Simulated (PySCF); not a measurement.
## Geometry relaxation of BSiH$_{5}$

System: BSiH$_{5}$.
Method: RKS PBE0-D4/def2-TZVP, density fitting (PySCF 2.14.0).

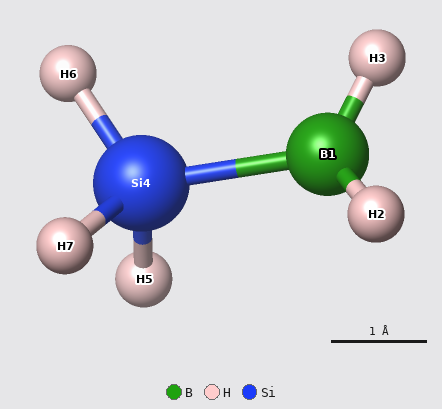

Fig. 1: The structure as given in the input (ball-and-stick view, seen at an oblique angle; atoms are numbered from 1 in the order of the input).

Key numbers

```csv
quantity,value
outcome,converged
total energy,−8629.9125 eV
largest force (length of the vector) at the end,0.009 eV/Å
hardware,"4 threads of Arm Neoverse V1, 23 GiB of memory available, shared host"
wall time,19 s (CPU time 65 s)
peak memory,0.95 GiB
```

Input
```python
import json, numpy as np
from pyscf import gto, scf, dft, mp, cc
EV, BOHR = 27.211386245988, 0.529177210903
mol = gto.M(atom="""
B -0.110343 -0.081509 -1.124611
H 0.737431 -0.645593 -1.749193
H -1.097752 0.271264 -1.695186
Si 0.395632 0.790929 0.629789
H 0.034852 -0.266059 1.668187
H -0.376546 1.995618 1.036653
H 1.841922 1.059176 0.851192
""", basis="def2-tzvp", charge=0, spin=0, max_memory=7225, verbose=0)
def mean_field(mol, dm=None):
    mf = dft.RKS(mol, xc="pbe0").density_fit()
    mf.conv_tol = 1e-9; mf.grids.level = 4
    mf.kernel(dm0=dm)
    if not mf.converged: mf = mf.newton().run(mf.mo_coeff, mf.mo_occ)
    assert mf.converged
    return mf
def d4(mol):
    from pyscf.dispersion.dftd4 import DFTD4Dispersion
    real = gto.M(atom=[(mol.atom_pure_symbol(i), mol.atom_coord(i)) for i in range(7)], unit='B', charge=mol.charge, spin=None, basis='def2-svp', verbose=0)
    r = DFTD4Dispersion(real, xc="pbe0", atm=True).get_dispersion(grad=True); return r["energy"], r["gradient"]
def energy_and_gradient(mol, dm=None):
    mf = mean_field(mol, dm); e, g = d4(mol)
    return mf, (mf.e_tot + e) * EV, (mf.nuc_grad_method().kernel()[:7] + g) * EV / BOHR
out = {}
# rational-function steps on a BFGS-updated Hessian; the first Hessian (eV/A^2) comes from GFN2-xTB
H = np.load("h0.npy"); x = mol.atom_coords(unit="A").ravel(); dm = old = None; trust = 0.2; steps = []
for it in range(90):
    mol.set_geom_(x.reshape(-1, 3), unit="A"); mf, e, g = energy_and_gradient(mol, dm); g = g.ravel(); dm = mf.make_rdm1()
    print(f"relax step {it + 1}: E = {e:.6f} eV, largest force component {abs(g).max():.4f} eV/A", flush=True); steps.append([e, x.reshape(-1, 3).tolist(), (-g).reshape(-1, 3).tolist()])
    if abs(g).max() < 0.008: out['converged'] = True; break
    if old is not None:
        s, z = x - old[0], g - old[1]
        if s @ z > 1e-8: H = H + np.outer(z, z) / (s @ z) - np.outer(H @ s, H @ s) / (s @ H @ s)
        trust = max(0.03, trust / 2) if e > old[2] + 1e-4 else min(0.35, trust * 1.3)
    w, V = np.linalg.eigh(H); w = np.maximum(abs(w), 0.08); f = V.T @ g; M = np.diag(np.append(w, 0.0)); M[-1, :-1] = M[:-1, -1] = f
    dx = V @ (-f / (w - np.linalg.eigvalsh(M)[0])); big = np.linalg.norm(dx.reshape(-1, 3), axis=1).max(); dx *= min(1, trust / big)
    old = (x, g, e); x = x + dx
out.update(energy=e, forces=steps[-1][2], positions=steps[-1][1], steps=steps)
out['s2'] = mf.spin_square()[0]; out['nelec'] = mol.nelec
print(f"Total energy {out['energy']:.6f} eV, <S^2> {out['s2']:.4f}")
json.dump(out, open("out.json", "w"), default=float)
```

Run as:
```bash
OMP_NUM_THREADS=4 python run.py
```

What the program printed
```
relax step 1: E = -8629.768762 eV, largest force component 1.3800 eV/A
relax step 2: E = -8629.899339 eV, largest force component 0.4378 eV/A
relax step 3: E = -8629.911078 eV, largest force component 0.2058 eV/A
relax step 4: E = -8629.912164 eV, largest force component 0.0835 eV/A
relax step 5: E = -8629.912394 eV, largest force component 0.0669 eV/A
relax step 6: E = -8629.912457 eV, largest force component 0.0463 eV/A
relax step 7: E = -8629.912548 eV, largest force component 0.0066 eV/A
```

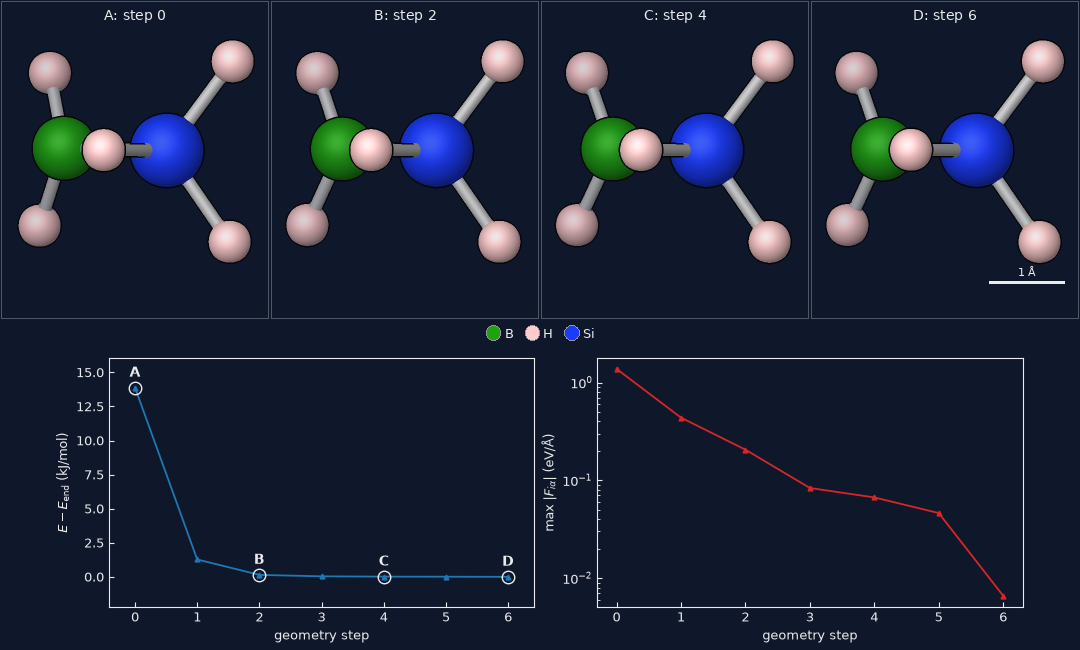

Fig. 2: Frames of the relaxation (ball-and-stick view, seen at a tilt) above the curves, on which the letters mark them (the first geometry is step 0 here and step 1 in the log).

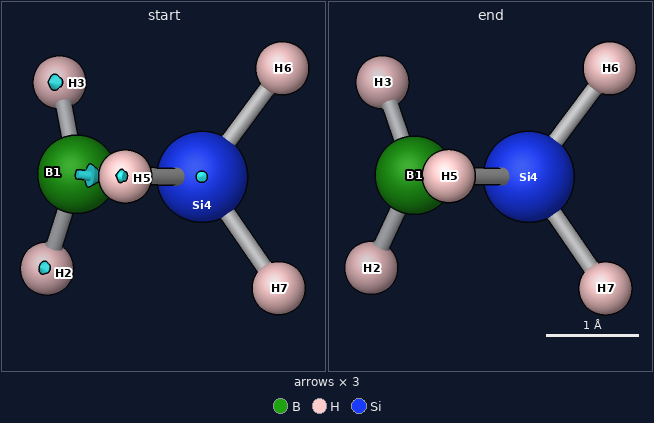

Fig. 3: Before (left) and after (right) the relaxation, at one scale (ball-and-stick view, seen at a tilt). The teal arrows give the displacements, magnified 3 times. The largest move after the best rigid fit is that of B1, 0.13 Å. By element the largest moves are B 0.13 Å, H 0.06 Å, Si 0.03 Å. Distances before and after: Si4–H5 1.525 → 1.496 Å, B1–Si4 2.024 → 2.008 Å. Among the angles that change: B1–Si4–H7 116.7° → 113.2°, H5–Si4–H6 104.6° → 107.7°, B1–Si4–H6 117.2° → 114.1°. Over 6 geometry steps the energy falls by 13.9 kJ/mol. The largest force component goes from 1.4 to 0.0066 eV/Å. (Atoms are counted from 1 in the order of the input.)

```
Total energy -8629.912548 eV, <S^2> 0.0000
```

Trajectory as extended XYZ (Å, eV, eV/Å), 7 frames, from step=1 to step=7
```
7
Properties=species:S:1:pos:R:3:forces:R:3 step=1 energy=-8629.76876
B    -0.1103   -0.0815   -1.1246    0.6952   1.3800  -0.2630
H     0.7374   -0.6456   -1.7492   -0.1997  -0.4527   0.1133
H    -1.0978    0.2713   -1.6952   -0.2529  -0.4401   0.1093
Si    0.3956    0.7909    0.6298   -0.3597  -0.8243   0.6517
H     0.0349   -0.2661    1.6682    0.1010   0.2694  -0.2323
H    -0.3765    1.9956    1.0367   -0.0165   0.0499  -0.1824
H     1.8419    1.0592    0.8512    0.0326   0.0176  -0.1966
7
Properties=species:S:1:pos:R:3:forces:R:3 step=2 energy=-8629.89934
B    -0.0430    0.0531   -1.1563   -0.2649  -0.4378  -0.1721
H     0.7226   -0.6902   -1.7248   -0.1457   0.2699   0.0886
H    -1.1277    0.2228   -1.6664    0.3444   0.0403   0.0901
Si    0.3877    0.7700    0.6665    0.1454   0.3172  -0.1008
H     0.0253   -0.2797    1.6503   -0.0668  -0.1747   0.0714
H    -0.3836    1.9971    1.0165    0.0431  -0.0280   0.0029
H     1.8439    1.0506    0.8312   -0.0553   0.0130   0.0200
7
Properties=species:S:1:pos:R:3:forces:R:3 step=3 energy=-8629.91108
B    -0.0434    0.0577   -1.1662    0.1195   0.0621   0.2058
H     0.7351   -0.6379   -1.7418    0.0377  -0.0559  -0.0535
H    -1.0839    0.2863   -1.6935   -0.1377   0.0134  -0.0803
Si    0.3812    0.7541    0.6768   -0.0461  -0.0724  -0.0564
H    -0.0134   -0.3369    1.6265    0.0184   0.0528  -0.0441
H    -0.3814    1.9776    1.0432   -0.0040   0.0029   0.0162
H     1.8318    1.0223    0.8720    0.0123  -0.0028   0.0121
7
Properties=species:S:1:pos:R:3:forces:R:3 step=4 energy=-8629.91216
B    -0.0493    0.0363   -1.1494   -0.0773   0.0457  -0.0835
H     0.7267   -0.6592   -1.7329    0.0217  -0.0308  -0.0034
H    -1.1080    0.2374   -1.6728    0.0437  -0.0211   0.0368
Si    0.3875    0.7712    0.6635    0.0227   0.0075   0.0667
H     0.0143   -0.3084    1.6295   -0.0023   0.0003  -0.0043
H    -0.3817    1.9907    1.0305   -0.0095   0.0023  -0.0075
H     1.8374    1.0545    0.8483    0.0011  -0.0039  -0.0049
7
Properties=species:S:1:pos:R:3:forces:R:3 step=5 energy=-8629.91239
B    -0.0490    0.0447   -1.1542    0.0669  -0.0527  -0.0316
H     0.7220   -0.6711   -1.7291   -0.0434   0.0428   0.0332
H    -1.0995    0.2572   -1.6818   -0.0190   0.0048  -0.0040
Si    0.3891    0.7692    0.6665   -0.0102   0.0137   0.0060
H    -0.0056   -0.3078    1.6259   -0.0026  -0.0054  -0.0001
H    -0.3702    1.9971    1.0285    0.0057  -0.0031  -0.0006
H     1.8412    1.0326    0.8605    0.0027  -0.0002  -0.0030
7
Properties=species:S:1:pos:R:3:forces:R:3 step=6 energy=-8629.91246
B    -0.0437    0.0491   -1.1588   -0.0385   0.0232   0.0463
H     0.7324   -0.6498   -1.7383    0.0201  -0.0134  -0.0198
H    -1.1018    0.2516   -1.6789    0.0203  -0.0027   0.0040
Si    0.3867    0.7665    0.6696   -0.0009  -0.0156  -0.0354
H    -0.0005   -0.3208    1.6211   -0.0003   0.0027  -0.0028
H    -0.3813    1.9864    1.0380    0.0001   0.0034   0.0026
H     1.8374    1.0385    0.8635   -0.0007   0.0023   0.0051
7
Properties=species:S:1:pos:R:3:forces:R:3 step=7 energy=-8629.91255
B    -0.0461    0.0452   -1.1553   -0.0066   0.0063  -0.0020
H     0.7284   -0.6572   -1.7346    0.0052  -0.0051  -0.0043
H    -1.1022    0.2496   -1.6772    0.0010  -0.0023   0.0026
Si    0.3882    0.7682    0.6670    0.0012   0.0016   0.0046
H    -0.0025   -0.3141    1.6226   -0.0008   0.0011  -0.0010
H    -0.3752    1.9922    1.0321   -0.0003  -0.0005  -0.0003
H     1.8394    1.0371    0.8614    0.0003  -0.0011   0.0003
```
